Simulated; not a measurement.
## Geometry relaxation, with input and output: CH₆Si

System: CH₆Si.
Method: RKS PBE-D4/6-31G*.

It belongs to a series of runs on one base structure; here: start relaxed. Figures and captions count atoms from 1; the log counts them from 0 in places.

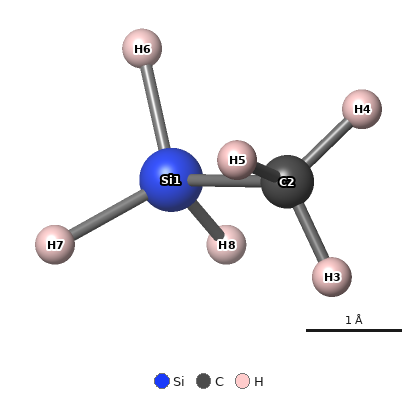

The starting structure (ball-and-stick view, seen at a tilt; atoms are numbered from 1 in the order of the input).

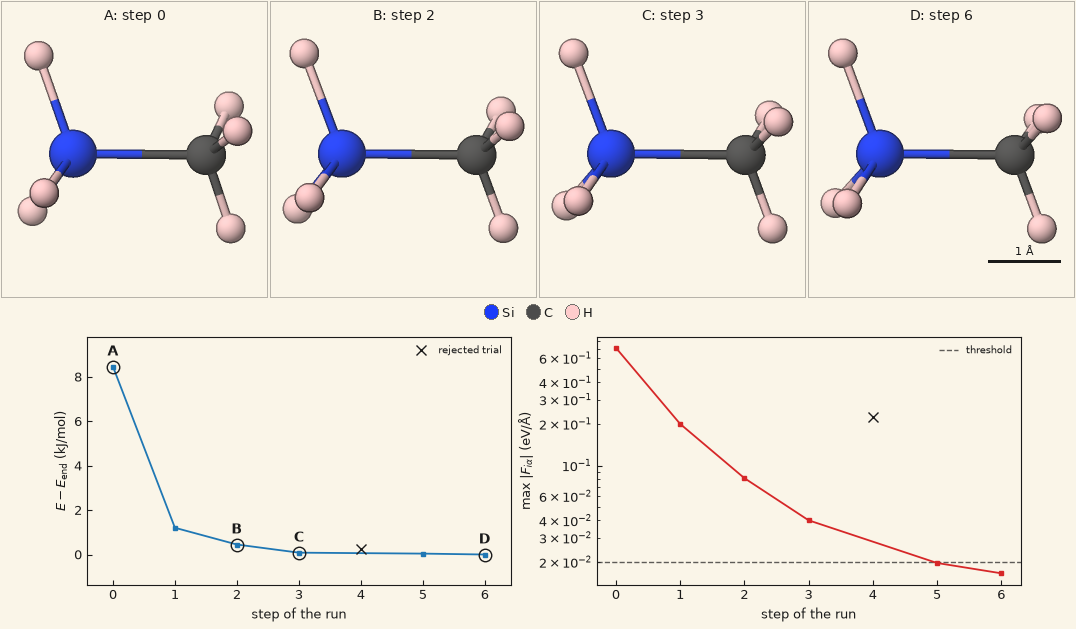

Frames of the relaxation (ball-and-stick view, seen at a tilt) above the curves, on which the letters mark them (the first geometry is step 0 here and step 1 in the log).

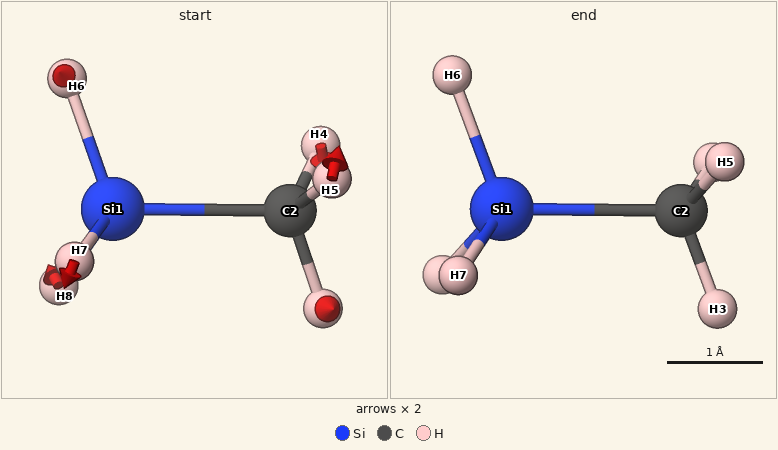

Before (left) and after (right) the relaxation, at one scale (ball-and-stick view, seen at a tilt). The red arrows give the displacements, magnified 2 times. After 6 geometry steps the energy has fallen by 8.46 kJ/mol. Largest force component: 0.71 eV/Å at the start, 0.017 eV/Å at the end. The line search rejected the trial step at point 4 (counted from 0) and went back. The largest moves after the best rigid fit, 0.21 Å, are those of H3, H4 and H5. By element the largest moves are H 0.21 Å, C 0.02 Å. Si stays in place. Distances before and after: Si1–H6 1.460 → 1.503 Å, Si1–C2 1.870 → 1.892 Å, C2–H3 1.110 → 1.103 Å. (Atoms are counted from 1 in the order of the input.)

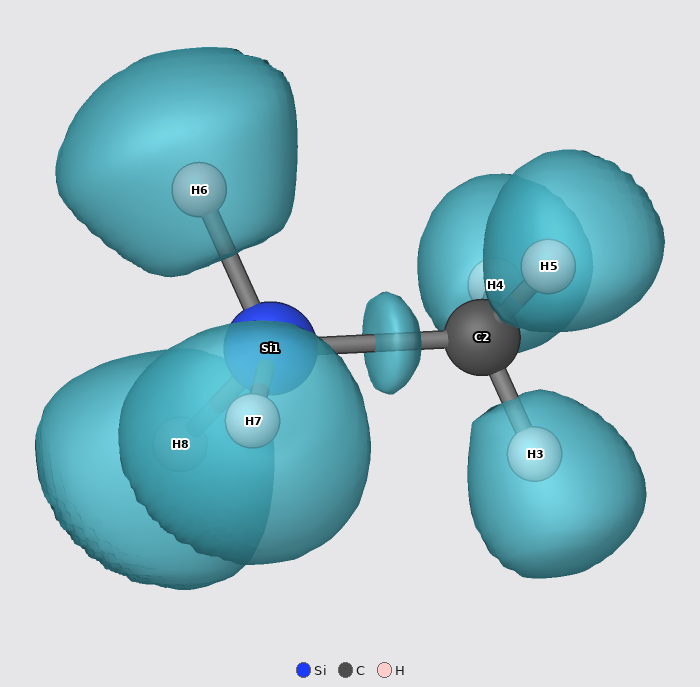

Isosurface of the electron localisation function at 0.9 (cyan), seen at a tilt. Only the valence region is drawn (cores and ρ < 0.01 e/Å³ removed). Values along some short contacts: C–Si (1.89 Å): the ELF peaks at about 0.95 between the atoms (a covalent bond).

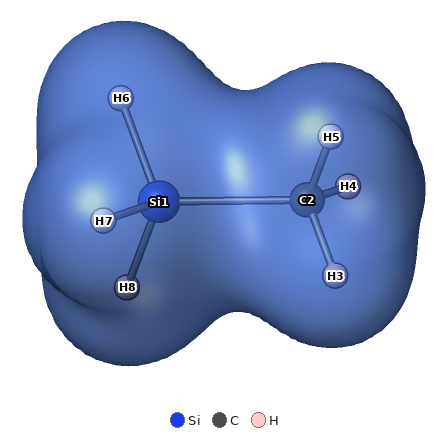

Isosurface of the electron density at 0.05 e/Å³ (blue), seen face on. At this value the surface is in one piece. On the grid the lowest density along these lines, outside the cores, is 0.76 e/Å³ (C–Si, 1.89 Å), 1.7 e/Å³ (C–H, 1.10 Å) and 0.76 e/Å³ (Si–H, 1.50 Å).

The input and output of the run follow.

Input file
```yaml
crystal:
  periodic: [false, false, false]
  atoms:
    - { symbol: Si, position_ang: [0.0, 0.0, 0.0] }
    - { symbol: C, position_ang: [0.0, 0.0, 1.87] }
    - { symbol: H, position_ang: [-0.9996, -0.3092, 2.2405] }
    - { symbol: H, position_ang: [0.7676, -0.7111, 2.2405] }
    - { symbol: H, position_ang: [0.232, 1.0203, 2.2405] }
    - { symbol: H, position_ang: [1.3768, 0.0, -0.4862] }
    - { symbol: H, position_ang: [-0.6877, 1.1914, -0.4862] }
    - { symbol: H, position_ang: [-0.6877, -1.1914, -0.4862] }
basis:
  gaussian: { orbitals: "6-31G*" }
hamiltonian:
  xc: pbe
  dispersion: d4
relax:
  f_tol: 0.02
  max_steps: 40
output:
  orbitals: {}
```

Run as:
```bash
dft run input.yaml --threads 1 --pin off --max-ram 2048MiB --backend cpu --events-out ev --progress --plain --runs-dir out
```

Log
```
The last accepted step is kept in [file] (removed where the run ends without a failure and the disk answers)
Engine: dft, aarch64-unknown-linux-gnu
Functional definition: PBE
  parameter kappa = 0.804
  parameter beta = 0.06672455060314922
  exchange = pbe_x(kappa = kappa, mu = beta*pi^2/3)
  correlation = pbe_c(beta = beta)
540 factors; integrals over basis functions are off by at most 7.0e-4 eV
mean field evaluation 1: about -9000.4288 eV, gradient 4.7e1 eV
mean field evaluation 2: about -8993.5309 eV, gradient 6.5e1 eV
mean field evaluation 4: about -9005.7934 eV, gradient 9.2e-1 eV
mean field evaluation 8: about -9005.7920 eV, gradient 5.4e-3 eV
mean field -9005.79204911 eV, -330.9567534596 hartree, gradient 3.0e-5 eV, S^2 0.000000; 0 other end points of the search recorded, 0 dependent functions left out
the calculation of the forces begins
reference -9005.79207678 eV, -330.9567544765 hartree; 13, 13 occupied and 33, 33 virtual orbitals, 540 factors
relax step   1: F+E_penalty+E_count = -9005.89436873 eV  Δ(F+E_penalty+E_count) = +0.000e0 eV  max|allowed force component| = 7.135e-1 eV/Å  Δτ_max = 0.0000 Å  (21 SCF iters, accepted)
these checks for a lower state are left out or cut short: starts, cluster_reference, orbital_swaps, neighbouring_geometries, increment
540 factors; integrals over basis functions are off by at most 7.4e-4 eV
mean field evaluation 16: about -9005.8681 eV, gradient 3.6e-2 eV
mean field -9005.86807723 eV, -330.9595474415 hartree, gradient 4.0e-5 eV, S^2 0.000000; 0 other end points of the search recorded, 0 dependent functions left out
the calculation of the forces begins
reference -9005.86810516 eV, -330.9595484681 hartree; 13, 13 occupied and 33, 33 virtual orbitals, 540 factors
relax step   2: F+E_penalty+E_count = -9005.96958699 eV  Δ(F+E_penalty+E_count) = -7.522e-2 eV  max|allowed force component| = 2.005e-1 eV/Å  Δτ_max = 0.0602 Å  (21 SCF iters, accepted)
these checks for a lower state are left out or cut short: starts, cluster_reference, orbital_swaps, neighbouring_geometries, increment
540 factors; integrals over basis functions are off by at most 7.5e-4 eV
mean field -9005.87596730 eV, -330.9598373962 hartree, gradient 4.2e-5 eV, S^2 0.000000; 0 other end points of the search recorded, 0 dependent functions left out
the calculation of the forces begins
reference -9005.87599524 eV, -330.9598384232 hartree; 13, 13 occupied and 33, 33 virtual orbitals, 540 factors
relax step   3: F+E_penalty+E_count = -9005.97740672 eV  Δ(F+E_penalty+E_count) = -7.820e-3 eV  max|allowed force component| = 8.109e-2 eV/Å  Δτ_max = 0.0414 Å  (20 SCF iters, accepted)
these checks for a lower state are left out or cut short: starts, cluster_reference, orbital_swaps, neighbouring_geometries, increment
540 factors; integrals over basis functions are off by at most 7.4e-4 eV
mean field -9005.87975826 eV, -330.9599767115 hartree, gradient 4.2e-5 eV, S^2 0.000000; 0 other end points of the search recorded, 0 dependent functions left out
the calculation of the forces begins
reference -9005.87978613 eV, -330.9599777357 hartree; 13, 13 occupied and 33, 33 virtual orbitals, 540 factors
relax step   4: F+E_penalty+E_count = -9005.98120691 eV  Δ(F+E_penalty+E_count) = -3.800e-3 eV  max|allowed force component| = 4.011e-2 eV/Å  Δτ_max = 0.0697 Å  (19 SCF iters, accepted)
these checks for a lower state are left out or cut short: starts, cluster_reference, orbital_swaps, neighbouring_geometries, increment
540 factors; integrals over basis functions are off by at most 7.4e-4 eV
mean field evaluation 32: about -9005.8783 eV, gradient 1.1e-5 eV
mean field -9005.87831619 eV, -330.9599237163 hartree, gradient 4.3e-5 eV, S^2 0.000000; 0 other end points of the search recorded, 0 dependent functions left out
the calculation of the forces begins
reference -9005.87834400 eV, -330.9599247386 hartree; 13, 13 occupied and 33, 33 virtual orbitals, 540 factors
relax step   5: F+E_penalty+E_count = -9005.97970305 eV  Δ(F+E_penalty+E_count) = +1.504e-3 eV  max|allowed force component| = 2.251e-1 eV/Å  Δτ_max = 0.0299 Å  (21 SCF iters, rejected (line search))
these checks for a lower state are left out or cut short: starts, cluster_reference, orbital_swaps, neighbouring_geometries, increment
540 factors; integrals over basis functions are off by at most 7.4e-4 eV
mean field -9005.88019445 eV, -330.9599927411 hartree, gradient 4.3e-5 eV, S^2 0.000000; 0 other end points of the search recorded, 0 dependent functions left out
the calculation of the forces begins
reference -9005.88022230 eV, -330.9599937645 hartree; 13, 13 occupied and 33, 33 virtual orbitals, 540 factors
relax step   6: F+E_penalty+E_count = -9005.98164575 eV  Δ(F+E_penalty+E_count) = -4.388e-4 eV  max|allowed force component| = 1.967e-2 eV/Å  Δτ_max = 0.0149 Å  (19 SCF iters, accepted)
these checks for a lower state are left out or cut short: starts, cluster_reference, orbital_swaps, neighbouring_geometries, increment
540 factors; integrals over basis functions are off by at most 7.4e-4 eV
mean field -9005.88060598 eV, -330.9600078647 hartree, gradient 4.2e-5 eV, S^2 0.000000; 0 other end points of the search recorded, 0 dependent functions left out
the calculation of the forces begins
reference -9005.88063378 eV, -330.9600088863 hartree; 13, 13 occupied and 33, 33 virtual orbitals, 540 factors
relax step   7: F+E_penalty+E_count = -9005.98206560 eV  Δ(F+E_penalty+E_count) = -4.198e-4 eV  max|allowed force component| = 1.656e-2 eV/Å  Δτ_max = 0.0411 Å  (20 SCF iters, accepted)
540 factors; integrals over basis functions are off by at most 7.4e-4 eV
mean field -9005.88060598 eV, -330.9600078647 hartree, gradient 4.2e-5 eV, S^2 0.000000; 1 other end points of the search recorded, 0 dependent functions left out
the calculation of the forces begins
reference -9005.88063378 eV, -330.9600088863 hartree; 13, 13 occupied and 33, 33 virtual orbitals, 540 factors
Total energy: -9005.98209340 eV, -330.9637374584 hartree
Atom 0 at     0.000396    -0.000057    -0.000507 Å, force    -0.001262     0.000804    -0.004059 eV/Å
Atom 1 at     0.000089    -0.000017     1.891623 Å, force    -0.000328     0.000075     0.016558 eV/Å
Atom 2 at    -1.025447    -0.104500     2.284539 Å, force     0.015114     0.001008    -0.004424 eV/Å
Atom 3 at     0.603242    -0.835831     2.284814 Å, force    -0.008049     0.012097    -0.004002 eV/Å
Atom 4 at     0.422263     0.940315     2.284736 Å, force    -0.006490    -0.013247    -0.004144 eV/Å
Atom 5 at     1.395709     0.150577    -0.537248 Å, force    -0.005911    -0.001632    -0.000069 eV/Å
Atom 6 at    -0.827584     1.132934    -0.537568 Å, force     0.003983    -0.003865     0.000205 eV/Å
Atom 7 at    -0.567267    -1.283421    -0.537490 Å, force     0.002943     0.004761    -0.000064 eV/Å
Dipole moment:     0.000087    -0.000055     0.187174 e Å
```

Trajectory as extended XYZ (Å, eV, eV/Å), 7 frames, from step=1 to step=7
```
8
Properties=species:S:1:pos:R:3:forces:R:3 step=1 energy=-9005.89437
Si    0.0000    0.0000    0.0000    0.0213   0.0000   0.5616
C     0.0000    0.0000    1.8700    0.0003  -0.0002   0.3516
H    -0.9996   -0.3092    2.2405    0.2827   0.1172   0.0850
H     0.7676   -0.7111    2.2405   -0.2436   0.1870   0.0846
H     0.2320    1.0203    2.2405   -0.0398  -0.3040   0.0847
H     1.3768    0.0000   -0.4862    0.7135   0.0216  -0.3842
H    -0.6877    1.1914   -0.4862   -0.3859   0.6253  -0.3916
H    -0.6877   -1.1914   -0.4862   -0.3485  -0.6470  -0.3916
8
Properties=species:S:1:pos:R:3:forces:R:3 step=2 energy=-9005.96959
Si    0.0002    0.0000    0.0012    0.0072   0.0001   0.0886
C     0.0000    0.0000    1.8885    0.0003  -0.0001   0.1950
H    -0.9959   -0.2688    2.2848    0.0630   0.0381  -0.0290
H     0.7307   -0.7281    2.2849   -0.0647   0.0357  -0.0290
H     0.2652    0.9969    2.2849    0.0014  -0.0738  -0.0289
H     1.3898    0.0281   -0.5371    0.2005   0.0192  -0.0638
H    -0.7186    1.1891   -0.5372   -0.1206   0.1698  -0.0665
H    -0.6699   -1.2172   -0.5372   -0.0871  -0.1891  -0.0665
8
Properties=species:S:1:pos:R:3:forces:R:3 step=3 energy=-9005.97741
Si    0.0003    0.0000   -0.0016    0.0002   0.0000  -0.0194
C     0.0001    0.0000    1.8903   -0.0001   0.0000   0.0811
H    -1.0044   -0.2284    2.2865    0.0201   0.0207  -0.0227
H     0.7000   -0.7557    2.2867   -0.0280   0.0071  -0.0227
H     0.3045    0.9841    2.2867    0.0079  -0.0278  -0.0227
H     1.4033    0.0587   -0.5383   -0.0207   0.0107   0.0021
H    -0.7520    1.1856   -0.5387    0.0010  -0.0230   0.0022
H    -0.6503   -1.2443   -0.5386    0.0195   0.0122   0.0022
8
Properties=species:S:1:pos:R:3:forces:R:3 step=4 energy=-9005.98121
Si    0.0003    0.0000    0.0003   -0.0001   0.0001  -0.0020
C     0.0000    0.0000    1.8931    0.0001   0.0000  -0.0401
H    -1.0178   -0.1600    2.2845   -0.0140   0.0049   0.0121
H     0.6474   -0.8014    2.2846    0.0028  -0.0147   0.0123
H     0.3704    0.9614    2.2846    0.0112   0.0097   0.0122
H     1.3986    0.1095   -0.5379    0.0004   0.0052   0.0018
H    -0.7936    1.1561   -0.5381   -0.0047  -0.0022   0.0018
H    -0.6039   -1.2656   -0.5381    0.0043  -0.0029   0.0018
8
Properties=species:S:1:pos:R:3:forces:R:3 step=5 energy=-9005.97970 accepted=F
Si    0.0000    0.0002   -0.0086    0.0053  -0.0034   0.0798
C     0.0004   -0.0002    1.8842   -0.0041   0.0027   0.2251
H    -1.0175   -0.1316    2.2923    0.0052   0.0040  -0.0874
H     0.6228   -0.8156    2.2937   -0.0059   0.0027  -0.0928
H     0.3950    0.9470    2.2929    0.0007  -0.0068  -0.0893
H     1.3989    0.1301   -0.5402   -0.0069   0.0022  -0.0130
H    -0.8118    1.1464   -0.5409    0.0014  -0.0065  -0.0103
H    -0.5864   -1.2763   -0.5405    0.0042   0.0051  -0.0120
8
Properties=species:S:1:pos:R:3:forces:R:3 step=6 energy=-9005.98165
Si    0.0003    0.0000    0.0000    0.0001  -0.0001  -0.0019
C     0.0001    0.0000    1.8926    0.0002   0.0000  -0.0197
H    -1.0200   -0.1452    2.2846   -0.0064   0.0042   0.0061
H     0.6358   -0.8108    2.2848   -0.0005  -0.0075   0.0061
H     0.3843    0.9560    2.2848    0.0068   0.0034   0.0061
H     1.3978    0.1204   -0.5378    0.0000   0.0038   0.0011
H    -0.8027    1.1501   -0.5380   -0.0032  -0.0020   0.0010
H    -0.5941   -1.2705   -0.5380    0.0031  -0.0017   0.0011
8
Properties=species:S:1:pos:R:3:forces:R:3 step=7 energy=-9005.98207
Si    0.0004   -0.0001   -0.0005   -0.0013   0.0008  -0.0041
C     0.0001    0.0000    1.8916   -0.0003   0.0001   0.0166
H    -1.0254   -0.1045    2.2845    0.0151   0.0010  -0.0044
H     0.6032   -0.8358    2.2848   -0.0080   0.0121  -0.0040
H     0.4223    0.9403    2.2847   -0.0065  -0.0132  -0.0041
H     1.3957    0.1506   -0.5372   -0.0059  -0.0016  -0.0001
H    -0.8276    1.1329   -0.5376    0.0040  -0.0039   0.0002
H    -0.5673   -1.2834   -0.5375    0.0029   0.0048  -0.0001
```

Summary

| quantity | value |
| --- | --- |
| outcome | converged |
| total energy | −9005.9821 eV |
| mean-field energy | −9005.8806 eV |
| largest force (length of the vector) at the end | 0.017 eV/Å |
| hardware | 1 thread of Arm Neoverse V1, 24 GiB of memory available, shared host |
| wall time | 9.4 s |
| peak memory | 0.1 GiB |
